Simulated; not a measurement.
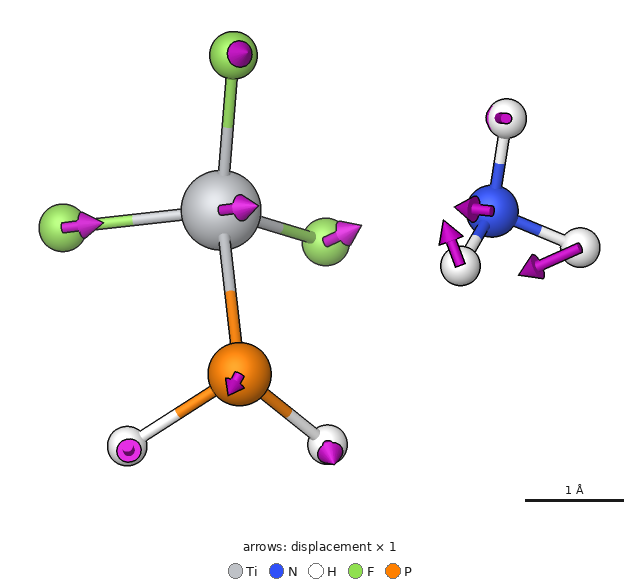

This is a relaxation of TiPNH5F3. The starting structure is drawn; purple arrows show the displacements, at their true length. The two geometries are superimposed by the best rigid fit.

The picture is a ball-and-stick view, seen at a tilt.

The run was meant to prepare an end point of a later path (reaction) calculation, from a guessed geometry; whether the relaxed structure still is that end point isn't judged here.

The calculation used RKS PBE0-D4/def2-SVP.

The input:
```yaml
crystal:
  periodic: [false, false, false]
  atoms:
    - { symbol: Ti, position_ang: [-0.547138, -0.060076, -0.394775] }
    - { symbol: "N", position_ang: [-0.102862, -0.270008, 2.809489] }
    - { symbol: H, position_ang: [-0.079201, -1.110753, 3.383075] }
    - { symbol: H, position_ang: [0.719711, 0.285615, 3.034354] }
    - { symbol: F, position_ang: [0.760112, 1.022338, -0.042162] }
    - { symbol: F, position_ang: [-1.081878, 0.294028, -1.998567] }
    - { symbol: F, position_ang: [-0.154693, -1.745451, -0.317923] }
    - { symbol: P, position_ang: [-2.47101, 0.475993, 0.985551] }
    - { symbol: H, position_ang: [-3.399738, 0.466844, -0.104436] }
    - { symbol: H, position_ang: [-2.6193, -0.92172, 1.255931] }
    - { symbol: H, position_ang: [-0.929302, 0.28289, 3.102562] }
basis:
  gaussian: { orbitals: def2-SVP }
hamiltonian:
  xc: pbe0
  dispersion: d4
relax:
  f_tol: 0.03
  max_steps: 50
```

Run as
```bash
dft run input.yaml --threads 4 --pin off --max-ram 5120MiB --backend cpu --events-out ev --progress --plain --runs-dir out
```

### Which element moves most?

Hydrogen: up to 0.75 Å, against 0.51 Å for titanium.

### Describe the change and its energy.

Over 13 geometry steps the energy falls by 15.0 kcal/mol. The largest force component goes from 0.65 to 0.023 eV/Å. The forces were under the threshold at step 10 (counted from 0), but the run went on from there. The largest move after the best rigid fit is that of H3, 0.75 Å. Largest moves by element: H 0.75 Å, Ti 0.51 Å, F 0.49 Å, N 0.46 Å, P 0.27 Å. Among the contacts that change: Ti1–H3 3.949 → 2.853 Å, Ti1–N2 3.242 → 2.288 Å, Ti1–H4 3.672 → 2.760 Å, Ti1–H11 3.535 → 2.855 Å. New bonds form, among them: Ti1–N2 (3.24 → 2.29 Å). Bond angles that change, for instance: F6–Ti1–P8 103.7° → 92.5°, F7–Ti1–P8 111.7° → 117.7°, F5–Ti1–P8 110.1° → 115.8°. The run took 43 s on 4 threads of Arm Neoverse V2, with other jobs on the host, peak memory 0.37 GiB.

Limits of the set-up: the start holds two separate molecules, 2.6 Å apart at their closest, whose relative position is a soft coordinate.
